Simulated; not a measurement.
# States layer by layer in 1T-PtTe₂ monolayer

The density of states of 1T-PtTe₂ monolayer, projected onto the atoms of each layer (PBE-D3(BJ), 42 × 42 k-points in the plane). Symbols along the top name the layers, the dashed line is the valence edge. The brightest or darkest 1 % of values share one colour.

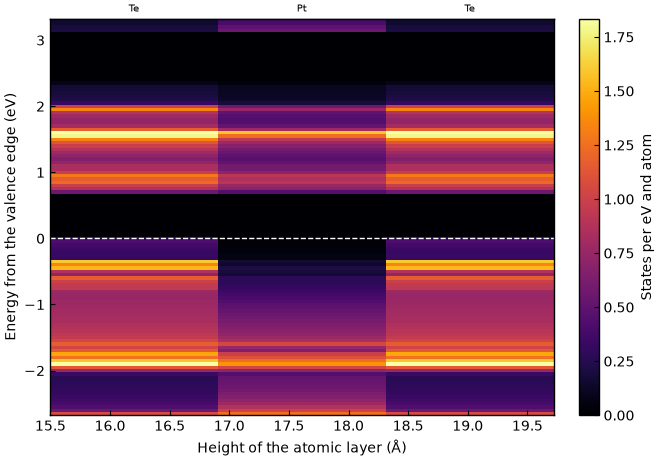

On this mesh of k-points the gap is 0.66 eV, and no layer has states in it. In the top 1 eV of the valence band the Te layers at 16.2 and 19.0 Å have the most states per atom (0.74 per eV), in the lowest 1 eV of the conduction band the Te layers at 16.2 and 19.0 Å (1.01). Spin–orbit coupling is left out. The sheet is a model: the run doesn't tell whether it can be made.

Values given without a source come from calculations.

Cost of the run (SCF, bands and DOS, PBE-D3(BJ), Te2Pt, 3 atoms, k-mesh 42×42×1, cutoff 420 eV): 74 s of wall time on 4 threads of Arm Neoverse V2, shared host.
